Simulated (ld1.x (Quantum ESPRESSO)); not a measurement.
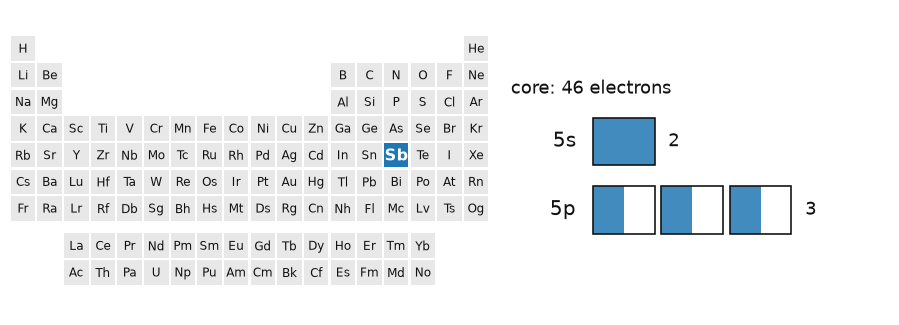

**Figure 1.** Left, the place of antimony in the periodic table; right, the valence shells of the reference configuration: a box for each of the 2l + 1 orbitals, shaded by the share of the shell that is filled, with the electron count at the right.

# Sb: pseudopotential generation

Antimony (Sb, Z = 51), core [Kr] 4d10, reference valence 5s2 5p3, valence charge 5. Level asked for: PAW potential, LDA (PZ), fully relativistic, made with ld1.x (Quantum ESPRESSO) 7.5.

## Input file
```
 &input
   title='Sb', zed=51., rel=2, dft='PZ', iswitch=3,
   config='[Kr] 4d10 5s2 5p3 5d-2', rel_dist='average',
   nld=5, rlderiv=2.30, eminld=-3.0, emaxld=5.0, deld=0.02
 /
 &inputp
   pseudotype=3, lpaw=.true., tm=.true., lloc=-1, rcloc=1.50,
   nlcc=.true., new_core_ps=.true., rcore=1.00,
   which_augfun='BESSEL', rmatch_augfun=1.45,
   file_pseudopw='Sb.UPF', file_wfcaegen='ae.wfc', file_wfcncgen='nc.wfc', file_beta='beta', file_chi='chi', file_wfcusgen='us.wfc'
 /
5
5S  1  0   2.00   0.00  1.25  1.50  0.0
5S  1  0   0.00   0.95  1.25  1.50  0.0
5P  2  1   3.00   0.00  1.65  2.10  0.0
5P  2  1   0.00   0.40  1.65  2.10  0.0
5D  3  2  -2.00   0.20  1.45  2.00  0.0
 &test
   configts(1)='5s2 5p3'
 /
```

Hardware: 1 CPU thread, shared host.

Command:
```bash
ld1.x < Sb.in > Sb.out
```

## Output
```
     Program LD1 v.7.5

     !!!!!!!!!!!!!!!!!!! WARNING !!!!!!!!!!!!!!!!!!!!!!!
     Message from routine ld1_readin:
     US requires at least two energies per channel 5D
     !!!!!!!!!!!!!!!!!!!!!!!!!!!!!!!!!!!!!!!!!!!!!!!!!!!

     !!!!!!!!!!!!!!!!!!! WARNING !!!!!!!!!!!!!!!!!!!!!!!
     Message from routine ld1_readin:
     US requires at least two energies per channel 5D
     !!!!!!!!!!!!!!!!!!!!!!!!!!!!!!!!!!!!!!!!!!!!!!!!!!!
     --------------------------- All-electron run ----------------------------

     Sb
     dirac relativistic calculation

     atomic number is 51.00
     dft =PZ   lsd =0 sic =0 latt =0  beta=0.20 tr2=1.0E-14
     Exchange-correlation= PZ
                           (   1   1   0   0   0   0   0)
     mesh =1243 r(mesh) =  98.80758 a.u. xmin = -7.00 dx = 0.01250
     1 Ry =  13.60569312 eV, c = 137.03599908

     n l j   nl                  e(Ry)          e(Ha)          e(eV)
     Spin orbit split results
     1 0 0.5 1S 1( 2.00)     -2223.3443     -1111.6721    -30250.1400
     2 0 0.5 2S 1( 2.00)      -338.2930      -169.1465     -4602.7114
     2 1 0.5 2P 1( 2.00)      -316.6539      -158.3269     -4308.2956
     2 1 1.5 2P 1( 4.00)      -298.1718      -149.0859     -4056.8339
     3 0 0.5 3S 1( 2.00)       -66.2874       -33.1437      -901.8863
     3 1 0.5 3P 1( 2.00)       -57.4288       -28.7144      -781.3580
     3 1 1.5 3P 1( 4.00)       -54.0193       -27.0097      -734.9706
     4 0 0.5 4S 1( 2.00)       -10.9045        -5.4523      -148.3633
     4 1 0.5 4P 1( 2.00)        -7.9036        -3.9518      -107.5340
     4 1 1.5 4P 1( 4.00)        -7.2659        -3.6329       -98.8576
     3 2 1.5 3D 1( 4.00)       -38.3166       -19.1583      -521.3240
     3 2 2.5 3D 1( 6.00)       -37.6072       -18.8036      -511.6725
     4 2 1.5 4D 1( 4.00)        -2.5188        -1.2594       -34.2704
     4 2 2.5 4D 1( 6.00)        -2.4268        -1.2134       -33.0185
     5 0 0.5 5S 1( 2.00)        -0.9611        -0.4805       -13.0764
     5 1 0.5 5P 1( 1.00)        -0.3995        -0.1997        -5.4349
     5 1 1.5 5P 1( 2.00)        -0.3530        -0.1765        -4.8030
     Averaged results
     1 0     1S 1( 2.00)     -2223.3443     -1111.6721    -30250.1400
     2 0     2S 1( 2.00)      -338.2930      -169.1465     -4602.7114
     2 1     2P 1( 6.00)      -304.3325      -152.1662     -4140.6544
     3 0     3S 1( 2.00)       -66.2874       -33.1437      -901.8863
     3 1     3P 1( 6.00)       -55.1558       -27.5779      -750.4331
     4 0     4S 1( 2.00)       -10.9045        -5.4523      -148.3633
     4 1     4P 1( 6.00)        -7.4785        -3.7392      -101.7497
     3 2     3D 1(10.00)       -37.8910       -18.9455      -515.5331
     4 2     4D 1(10.00)        -2.4636        -1.2318       -33.5193
     5 0     5S 1( 2.00)        -0.9611        -0.4805       -13.0764
     5 1     5P 1( 3.00)        -0.3685        -0.1842        -5.0136

     final scf error:  8.5E-15 reached in  35 iterations

     Etot =  -12956.019884 Ry,   -6478.009942 Ha, -176275.630633 eV

     Ekin =   13668.536071 Ry,    6834.268035 Ha,  185969.907216 eV
     Encl =  -31472.149251 Ry,  -15736.074626 Ha, -428200.404636 eV
     Eh   =    5177.681498 Ry,    2588.840749 Ha,   70445.945551 eV
     Exc  =    -330.088201 Ry,    -165.044100 Ha,   -4491.078765 eV

     normalization and overlap integrals

     s(1S/1S) =  1.000000  <r> =   0.0284  <r2> =    0.0011  r(max) =   0.0184
     s(2S/2S) =  1.000000  <r> =   0.1223  <r2> =    0.0177  r(max) =   0.1034
     s(2P/2P) =  1.000000  <r> =   0.1033  <r2> =    0.0131  r(max) =   0.0805
     s(2P/2P) =  1.000000  <r> =   0.1088  <r2> =    0.0144  r(max) =   0.0846
     s(3S/3S) =  1.000000  <r> =   0.3308  <r2> =    0.1252  r(max) =   0.2991
     s(3P/3P) =  1.000000  <r> =   0.3212  <r2> =    0.1199  r(max) =   0.2881
     s(3P/3P) =  1.000000  <r> =   0.3326  <r2> =    0.1284  r(max) =   0.2954
     s(4S/4S) =  1.000000  <r> =   0.7907  <r2> =    0.7078  r(max) =   0.7266
     s(4P/4P) =  1.000000  <r> =   0.8323  <r2> =    0.7916  r(max) =   0.7450
     s(4P/4P) =  1.000000  <r> =   0.8620  <r2> =    0.8492  r(max) =   0.7735
     s(3D/3D) =  1.000000  <r> =   0.3035  <r2> =    0.1094  r(max) =   0.2419
     s(3D/3D) =  1.000000  <r> =   0.3071  <r2> =    0.1118  r(max) =   0.2449
     s(4D/4D) =  1.000000  <r> =   1.0241  <r2> =    1.2407  r(max) =   0.8442
     s(4D/4D) =  1.000000  <r> =   1.0377  <r2> =    1.2744  r(max) =   0.8549
     s(5S/5S) =  1.000000  <r> =   2.2165  <r2> =    5.5998  r(max) =   1.8789
     s(5P/5P) =  1.000000  <r> =   2.8075  <r2> =    9.1780  r(max) =   2.2664
     s(5P/5P) =  1.000000  <r> =   2.9511  <r2> =   10.1514  r(max) =   2.3530

     ------------------------ End of All-electron run ------------------------

     --------------------- Generating PAW atomic setup --------------------

      Generating local potential from pseudized AE potential:
      Matching radius rcloc =   1.5000

      Local pseudo, rcloc= 1.482 Estimated cut-off energy=    11.37 Ry

      Computing core charge for nlcc:

       r > 1.01 : true rho core
      Core charge pseudized with two Bessel functions
      Integrated core pseudo-charge :  24.76

     Fully relativistic calculation: |psi|^2

     Wfc 5S LC norm =  0.99991267 SC norm =  0.00008381 missing  0.00000352
     Speed at rcutus      1.179 a.u.,  v/c =  0.008604,  (v/c)^2 =  0.00007402

     Wfc 5P LC norm =  0.99994647 SC norm =  0.00005327 missing  0.00000026
     Speed at rcutus      0.767 a.u.,  v/c =  0.005599,  (v/c)^2 =  0.00003135

     Wfc 5P LC norm =  0.99995169 SC norm =  0.00004209 missing  0.00000622
     Speed at rcutus      0.747 a.u.,  v/c =  0.005450,  (v/c)^2 =  0.00002970
      Wfc-us  5S rcutus= 1.482  Estimated cut-off energy=    53.58 Ry
      Wfc-us  5S rcutus= 1.482  Estimated cut-off energy=    19.51 Ry
      Wfc-us  5P rcutus= 2.103  Estimated cut-off energy=    16.67 Ry
      Wfc-us  5P rcutus= 2.103  Estimated cut-off energy=    16.50 Ry
      Wfc-us  5P rcutus= 2.103  Estimated cut-off energy=    17.88 Ry
      Wfc-us  5P rcutus= 2.103  Estimated cut-off energy=    17.55 Ry
      Wfc-us  5D rcutus= 2.000  Estimated cut-off energy=    24.81 Ry
      Wfc-us  5D rcutus= 2.000  Estimated cut-off energy=    24.70 Ry

     Required augmentation: BESSEL   radius:    1.450000
     Suggested rho cutoff for augmentation:  46.37 Ry

 %%%%%%%%%%%%%%%%%%%%%%%%%%%%%%%%%%%%%%%%%%%%%%%%%%%%%%%%%%%%%%%%%%%%%%%%%%%%%%
     Error in routine new_paw_hamiltonian (1):
     negative rho
 %%%%%%%%%%%%%%%%%%%%%%%%%%%%%%%%%%%%%%%%%%%%%%%%%%%%%%%%%%%%%%%%%%%%%%%%%%%%%%

     stopping ...
```

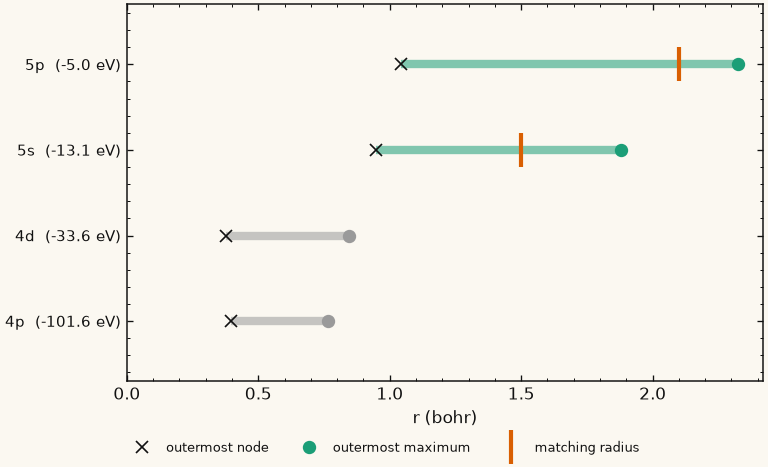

**Figure 2.** Outer shells of the all-electron reference atom: each bar runs from the outermost node (or the nucleus) to the outermost maximum of u(r); the tick is the radius chosen for the pseudo-wave. Shells without a tick have no pseudo-wave of their own. Levels, nodes and maxima are from ld1.x, scalar-relativistic.

- Radii against the shells: 5s: 1.50 bohr, between node and maximum; 5p: 2.10 bohr, between node and maximum.

## What the run reported

- outcome: ended with an error

## Diagnosis

The generator stopped with the message “new_paw_hamiltonian: negative rho”. In words: the spherical valence density built from the smooth waves and the augmentation charge turned negative at some radius.

The calculation behind this lasted 0.13 s of wall time on one thread (processor not recorded).
